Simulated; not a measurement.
## Nudged elastic band, with input and output: C₂H₁₁NOSi₂ (part 2 of 2)

C₂H₁₁NOSi₂; RKS B3LYP-D4/6-31G. It belongs to a series of runs on one base structure; here: band between the two ends.

Geometry of the input (Å):
```
C  1.6912  -0.7599  -0.6180
C  0.9380  0.5142  -1.0505
Si -0.9622  0.3570  -0.9921
O  -1.4678  -1.1193  -1.7490
N  -1.4982  0.4887  0.6941
Si -0.5471  0.4235  2.2025
H  1.3981  -1.6162  -1.2369
H  1.4934  -1.0215  0.4282
H  2.7748  -0.6329  -0.7224
H  1.2077  0.7665  -2.0841
H  1.2387  1.3704  -0.4328
H  -1.6702  1.3737  -1.8313
H  -1.2942  -1.9959  -1.3691
H  -2.4981  0.6013  0.8273
H  -0.0758  -0.9632  2.5600
H  0.6771  1.2892  2.1005
H  -1.4246  0.9237  3.3140
```

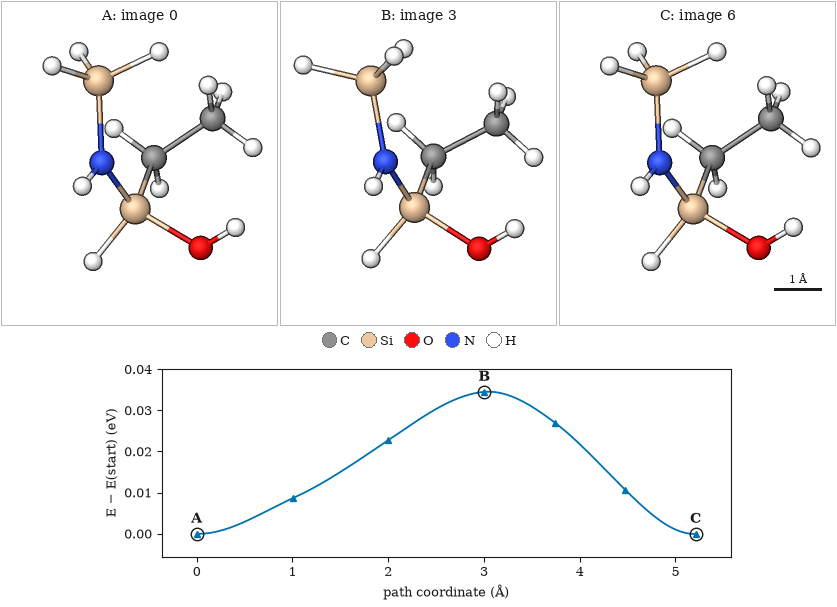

Fig. 1: Images of the last band (counted from 0; ball-and-stick, seen at a tilt) above the energy along the path; the line is a cubic interpolation that uses the forces. The highest image is number 3, 0.034 eV above the start and 0.035 eV above the end (the climbing image); start and end have the same energy. The path is 5.21 Å long. The band converged in 18 iterations.

```
Total energy: -21545.18953780 eV, -791.7711116601 hartree
Atom 0 at     1.738647    -0.754043    -0.738832 Å, force    -0.004515    -0.025333    -0.005410 eV/Å
Atom 1 at     0.922255     0.517398    -1.041161 Å, force     0.016456     0.009869    -0.001733 eV/Å
Atom 2 at    -0.965837     0.254053    -0.948472 Å, force     0.020150    -0.037357     0.004622 eV/Å
Atom 3 at    -1.409308    -1.253588    -1.687308 Å, force     0.025669     0.019435     0.027261 eV/Å
Atom 4 at    -1.507667     0.315172     0.742098 Å, force     0.000090     0.003499    -0.027398 eV/Å
Atom 5 at    -0.606634     0.605530     2.254011 Å, force    -0.016373     0.001511     0.001329 eV/Å
Atom 6 at     1.469343    -1.561676    -1.429776 Å, force     0.004044    -0.000982     0.003816 eV/Å
Atom 7 at     1.566201    -1.112438     0.282452 Å, force     0.002142    -0.002005     0.004194 eV/Å
Atom 8 at     2.814145    -0.571089    -0.846496 Å, force    -0.007043     0.004456    -0.001772 eV/Å
Atom 9 at     1.146496     0.864526    -2.058277 Å, force    -0.006459     0.007962     0.000702 eV/Å
Atom 10 at     1.213016     1.332292    -0.366018 Å, force    -0.013711     0.003515    -0.004798 eV/Å
Atom 11 at    -1.728035     1.223990    -1.796858 Å, force    -0.015522     0.004421    -0.005141 eV/Å
Atom 12 at    -1.160496    -2.108161    -1.296722 Å, force    -0.007441     0.008219    -0.014721 eV/Å
Atom 13 at    -2.511067     0.199677     0.858057 Å, force    -0.001549     0.008461     0.024217 eV/Å
Atom 14 at     0.855766     0.429423     1.990125 Å, force     0.003217    -0.002726    -0.004743 eV/Å
Atom 15 at    -0.818700     1.990979     2.809523 Å, force     0.003135     0.000433    -0.002085 eV/Å
Atom 16 at    -1.037226    -0.372648     3.313953 Å, force    -0.002289    -0.003380     0.001660 eV/Å
Dipole moment:     0.211154    -0.035732     0.342127 e Å
this run last wrote the band of iteration 18 to [file]
```

The last band as extended XYZ (Å, eV, eV/Å):
```
17
Properties=species:S:1:pos:R:3:forces:R:3 image=0 energy=-21545.22374
C     1.6912   -0.7599   -0.6180    0.0005  -0.0007  -0.0012
C     0.9380    0.5142   -1.0505   -0.0007  -0.0004  -0.0001
Si   -0.9622    0.3570   -0.9921    0.0005   0.0030   0.0042
O    -1.4678   -1.1193   -1.7490   -0.0047  -0.0108  -0.0062
N    -1.4982    0.4887    0.6941    0.0030  -0.0003   0.0081
Si   -0.5471    0.4235    2.2025    0.0023   0.0082  -0.0016
H     1.3981   -1.6162   -1.2369   -0.0007  -0.0001  -0.0021
H     1.4934   -1.0215    0.4282   -0.0014  -0.0003   0.0034
H     2.7748   -0.6329   -0.7224    0.0000   0.0013  -0.0002
H     1.2077    0.7665   -2.0841    0.0006   0.0016  -0.0023
H     1.2387    1.3704   -0.4328    0.0008  -0.0003   0.0019
H    -1.6702    1.3737   -1.8313    0.0003  -0.0008   0.0001
H    -1.2942   -1.9959   -1.3691    0.0023   0.0077   0.0023
H    -2.4981    0.6013    0.8273    0.0032  -0.0008  -0.0024
H    -0.0758   -0.9632    2.5600   -0.0024   0.0015   0.0006
H     0.6771    1.2892    2.1005   -0.0053  -0.0055  -0.0006
H    -1.4246    0.9237    3.3140    0.0016  -0.0032  -0.0040
17
Properties=species:S:1:pos:R:3:forces:R:3 image=1 energy=-21545.21512
C     1.6885   -0.8204   -0.7170    0.0006   0.0011   0.0001
C     0.9411    0.5005   -0.9925   -0.0013   0.0007  -0.0005
Si   -0.9603    0.3224   -0.9659   -0.0013  -0.0016   0.0002
O    -1.4416   -1.1625   -1.7220    0.0008   0.0018   0.0014
N    -1.5134    0.4346    0.7161    0.0034  -0.0010  -0.0015
Si   -0.5541    0.5507    2.2163   -0.0050  -0.0009  -0.0012
H     1.4078   -1.5854   -1.4502    0.0006   0.0007   0.0009
H     1.4664   -1.2137    0.2820    0.0002   0.0012   0.0006
H     2.7738   -0.6820   -0.7817    0.0000   0.0013   0.0004
H     1.2196    0.8816   -1.9835   -0.0003   0.0002  -0.0004
H     1.2393    1.2739   -0.2719   -0.0007   0.0010  -0.0007
H    -1.6673    1.3242   -1.8246   -0.0006  -0.0001  -0.0002
H    -1.2441   -2.0323   -1.3376    0.0003   0.0001  -0.0007
H    -2.5190    0.4504    0.8513   -0.0001  -0.0011   0.0015
H     0.3587   -0.6296    2.4098   -0.0019  -0.0034   0.0028
H     0.3103    1.7824    2.2511    0.0065  -0.0048  -0.0033
H    -1.5248    0.6044    3.3604   -0.0012   0.0046   0.0005
17
Properties=species:S:1:pos:R:3:forces:R:3 image=2 energy=-21545.20096
C     1.7256   -0.7770   -0.7654    0.0002   0.0003   0.0021
C     0.9260    0.5221   -0.9882   -0.0097   0.0033  -0.0049
Si   -0.9673    0.2650   -0.9453    0.0053  -0.0046   0.0113
O    -1.3912   -1.2392   -1.6960   -0.0062  -0.0033  -0.0065
N    -1.5279    0.3406    0.7372    0.0293   0.0195   0.0041
Si   -0.5925    0.6003    2.2351    0.0080  -0.0181  -0.0100
H     1.4539   -1.5331   -1.5108    0.0005   0.0007  -0.0026
H     1.5399   -1.1999    0.2287   -0.0008  -0.0009  -0.0004
H     2.8036   -0.5984   -0.8511    0.0011   0.0022   0.0002
H     1.1720    0.9428   -1.9719    0.0007   0.0006   0.0012
H     1.2100    1.2845   -0.2506   -0.0029   0.0001   0.0033
H    -1.7131    1.2351   -1.8082   -0.0063   0.0031  -0.0031
H    -1.1638   -2.0987   -1.3050    0.0041  -0.0004   0.0021
H    -2.5324    0.2722    0.8671   -0.0078  -0.0084  -0.0021
H     0.7151   -0.1321    2.1676    0.0011   0.0005   0.0012
H    -0.2808    2.0500    2.5111   -0.0001  -0.0125  -0.0044
H    -1.3961    0.0651    3.3859   -0.0166   0.0180   0.0083
17
Properties=species:S:1:pos:R:3:forces:R:3 image=4 energy=-21545.19671
C     1.7261   -0.7915   -0.6982    0.0013  -0.0083  -0.0034
C     0.9435    0.4881   -1.0526    0.0074   0.0008   0.0015
Si   -0.9514    0.2827   -0.9677   -0.0040  -0.0085  -0.0108
O    -1.4151   -1.2358   -1.6689   -0.0030   0.0040   0.0140
N    -1.5123    0.4556    0.7082    0.0180  -0.0024   0.0077
Si   -0.6079    0.5693    2.2426   -0.0295   0.0124  -0.0044
H     1.4376   -1.6197   -1.3561   -0.0003   0.0030   0.0026
H     1.5466   -1.1054    0.3370   -0.0014   0.0021   0.0015
H     2.8058   -0.6394   -0.8114   -0.0031  -0.0001   0.0005
H     1.1836    0.7921   -2.0799    0.0007   0.0014  -0.0003
H     1.2453    1.3198   -0.4041   -0.0006  -0.0012  -0.0050
H    -1.6904    1.2430   -1.8468    0.0004  -0.0029  -0.0005
H    -1.2083   -2.0899   -1.2553    0.0027   0.0039  -0.0015
H    -2.5235    0.4956    0.8064    0.0044   0.0097   0.0032
H     0.8492    0.7034    1.9296   -0.0011   0.0015  -0.0023
H    -1.0519    1.7708    3.0334   -0.0036  -0.0036   0.0061
H    -0.7959   -0.6393    3.1242    0.0119  -0.0118  -0.0090
17
Properties=species:S:1:pos:R:3:forces:R:3 image=5 energy=-21545.21305
C     1.6761   -0.8575   -0.6369   -0.0005  -0.0012   0.0003
C     0.9686    0.4463   -1.0560    0.0012   0.0005  -0.0001
Si   -0.9355    0.3497   -0.9928   -0.0008   0.0008  -0.0006
O    -1.4798   -1.1416   -1.6927   -0.0032  -0.0019  -0.0022
N    -1.4840    0.5689    0.6810   -0.0001   0.0050   0.0030
Si   -0.5726    0.5394    2.2145    0.0003  -0.0009  -0.0019
H     1.3569   -1.6952   -1.2680   -0.0011  -0.0011   0.0031
H     1.4636   -1.1225    0.4060   -0.0017   0.0012   0.0027
H     2.7640   -0.7660   -0.7345   -0.0009  -0.0015   0.0025
H     1.2433    0.6978   -2.0886    0.0004  -0.0029  -0.0012
H     1.3013    1.2853   -0.4321    0.0004  -0.0008  -0.0017
H    -1.6149    1.3499   -1.8743    0.0002  -0.0005  -0.0008
H    -1.3179   -2.0072   -1.2834    0.0002   0.0005   0.0022
H    -2.4842    0.7125    0.7853    0.0022   0.0062  -0.0023
H     0.8370    0.9833    1.9648   -0.0009   0.0107   0.0006
H    -1.2310    1.4781    3.1863   -0.0065  -0.0090   0.0047
H    -0.5101   -0.8219    2.8619    0.0106  -0.0050  -0.0083
17
Properties=species:S:1:pos:R:3:forces:R:3 image=6 energy=-21545.22379
C     1.6185   -0.9289   -0.5812   -0.0008   0.0004  -0.0003
C     0.9848    0.3929   -1.0598    0.0017   0.0010  -0.0006
Si   -0.9220    0.4060   -1.0112    0.0014  -0.0011   0.0021
O    -1.5516   -1.0472   -1.7189   -0.0035  -0.0047  -0.0026
N    -1.4512    0.6437    0.6655    0.0000   0.0021   0.0016
Si   -0.5172    0.5479    2.1826    0.0005  -0.0002   0.0006
H     1.2560   -1.7744   -1.1777   -0.0006  -0.0010  -0.0012
H     1.3891   -1.1398    0.4701   -0.0004  -0.0002   0.0020
H     2.7100   -0.9014   -0.6769    0.0005   0.0014  -0.0006
H     1.2820    0.5873   -2.0984    0.0001   0.0006  -0.0009
H     1.3570    1.2379   -0.4663    0.0011   0.0002   0.0010
H    -1.5356    1.4496   -1.8907    0.0014   0.0000   0.0005
H    -1.4546   -1.9204   -1.3051    0.0006   0.0014  -0.0001
H    -2.4379    0.8485    0.7867   -0.0005  -0.0004   0.0004
H     0.7821    1.2915    2.0580   -0.0005  -0.0002  -0.0009
H    -1.3498    1.1680    3.2677   -0.0002   0.0001  -0.0004
H    -0.1786   -0.8618    2.5959   -0.0008   0.0003  -0.0005
```

Summary:

```tsv
quantity	value
outcome	converged
highest image above the start	0.035 eV
highest image above the end	0.035 eV
hardware	1 thread of Arm Neoverse V2, 24 GiB of memory available, shared host
wall time	11 min
peak memory	0.24 GiB
```

Remarks:

Whether the highest image is a saddle point, and of what order, was not checked.
